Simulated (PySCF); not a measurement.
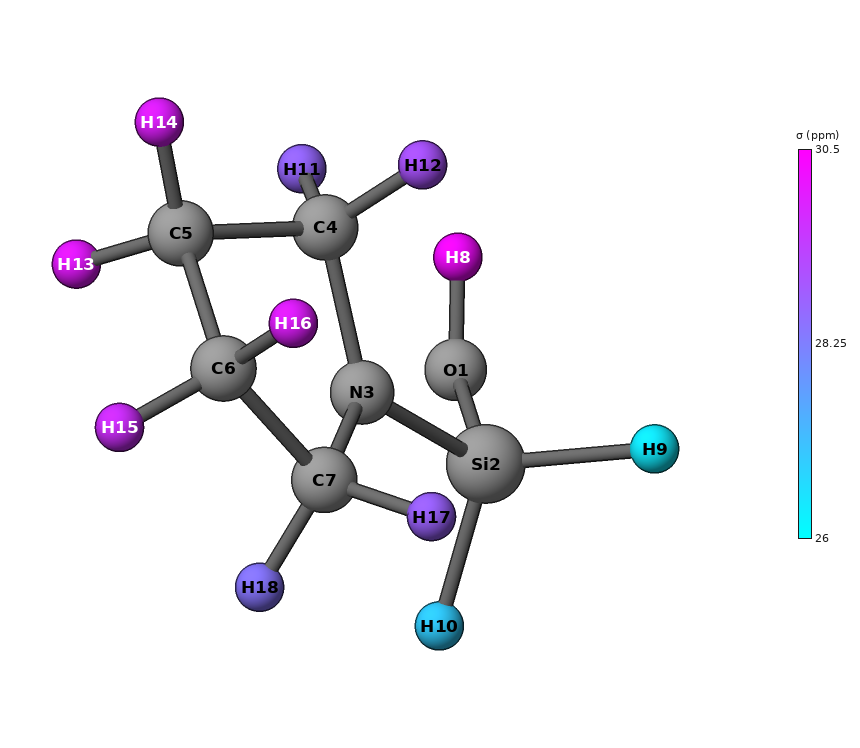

Atoms are coloured by their isotropic NMR shieldings (H only, the others grey). Geometry: an image of a reaction path computed with GFN2-xTB, not a minimum. Method: GIAO PBE0/pcSseg-1 NMR shielding, non-relativistic, gas phase (PySCF 2.14.0).

### Which H atom is the most shielded (lowest chemical shift)?

H8 (30.29 ppm).

### Which H atom is the least shielded (highest chemical shift)?

H9 (26.35 ppm).

### How wide is the range of H shifts?

3.94 ppm.

List the isotropic NMR shieldings of the H atoms.

```json
{"atom": "H8", "σ (ppm)": "30.29"}
{"atom": "H9", "σ (ppm)": "26.35"}
{"atom": "H10", "σ (ppm)": "26.89"}
{"atom": "H11", "σ (ppm)": "28.66"}
{"atom": "H12", "σ (ppm)": "29.02"}
{"atom": "H13", "σ (ppm)": "30.03"}
{"atom": "H14", "σ (ppm)": "29.95"}
{"atom": "H15", "σ (ppm)": "29.66"}
{"atom": "H16", "σ (ppm)": "29.97"}
{"atom": "H17", "σ (ppm)": "28.75"}
{"atom": "H18", "σ (ppm)": "28.40"}
```

The PBE0/pcSseg-1 NMR shielding run behind this (18 atoms in its input) needed 24 s on one thread of Intel Xeon Platinum 8488C, with a peak memory of 0.84 GiB. The host was shared with other jobs, which can slow a run.
